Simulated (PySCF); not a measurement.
# F4Ge4O6: what the fields show

Input

```
{"job": {"kind": "uv", "xc": "B3LYP", "basis": "def2-SVPD", "ip": false, "nstates": 15}, "charge": 0, "multiplicity": 1}
Ge     1.132284     1.375482    -0.343472
F      2.188113     2.660987    -0.670000
O     -0.403407     1.555108    -1.201167
Ge    -1.555578     0.246735    -0.905422
F     -3.009568     0.479731    -1.745630
O     -0.755073    -1.257673    -1.375842
Ge     0.764277    -1.565863    -0.525498
F      1.476478    -3.020310    -1.026053
O      1.817708    -0.179443    -0.829816
O      0.398603    -1.565510     1.204864
Ge    -0.344550    -0.070830     1.788543
F     -0.668738    -0.126108     3.451510
O      0.757283     1.250390     1.379774
O     -1.817242     0.173485     0.841439
```

Run with:

```sh
OMP_NUM_THREADS=2 python probes_run.py task.json out
```

Geometry: PBE0-D3(BJ)/def2-SVP.

All numbers below come from PySCF, B3LYP/def2-SVPD, SCF density, gas phase.

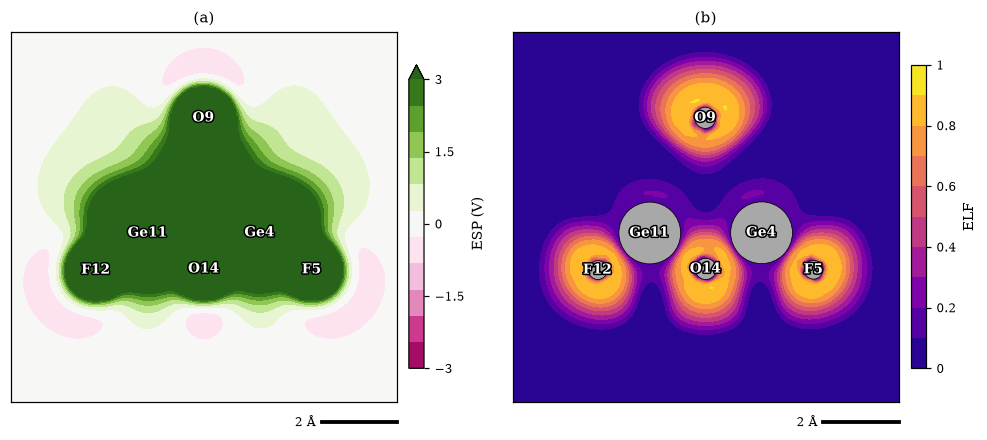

Figure 1. (a) electrostatic potential; (b) ELF on the plane of atoms F12, Ge11 and O14. Grey discs cover the atomic cores in the ELF map.

> Interpret the plot.

Atoms in the plane: Ge, F and O. Ge–F (1.70 Å): the ELF peaks at about 0.80 in the valence shell of F, 0.5 Å from its nucleus, and is about 0.20 at the midpoint. Ge–O (1.77 Å): the ELF peaks at about 0.85 in the valence shell of O, 0.6 Å from its nucleus, and is about 0.35 at the midpoint. The ELF also peaks beside F12, O14, F5 and O9, away from the bonds: lone-pair regions. In this plane, outside the dense part of the molecule, the potential is most negative (−0.5 V) near O9 and O14.

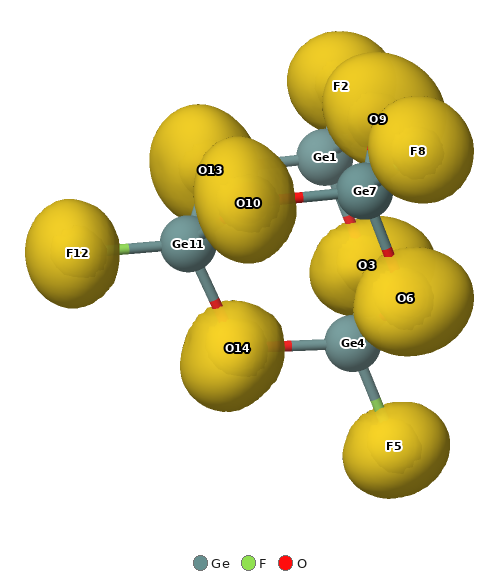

Figure 2. Isosurface of the ELF at 0.75 (yellow), seen at a tilt. Only the valence region is drawn (cores and ρ < 0.01 e/Å³ removed).

> Where are the electrons localised?

The ELF exceeds this value in four regions wrapped around F (the valence shell of each) and six regions wrapped around O (the valence shell of each).

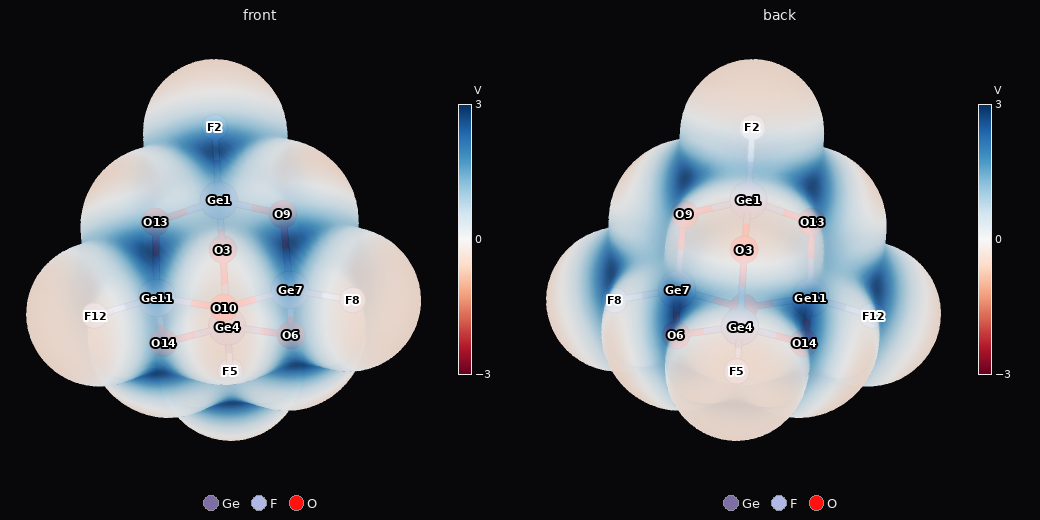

Figure 3. The molecular electrostatic potential painted on the density surface at 0.002 e/bohr³, seen from the front and from behind; the colour scale runs from red (negative) to blue (positive).

> Where is the surface potential most negative and most positive?

The most negative region (about −0.4 V) lies over the F and O atoms, the most positive (about +2.8 V) over Ge1, Ge4, Ge7 and Ge11.

> What dipole moment does the calculation give?

Its dipole moment is 0.02 D.

The TDDFT B3LYP/def2-SVPD run behind this (14 atoms in its input) needed 3 min of wall time on 2 threads of Intel Xeon 6975P-C, with a peak memory of 3.1 GiB. The host was shared, so the time is rough.
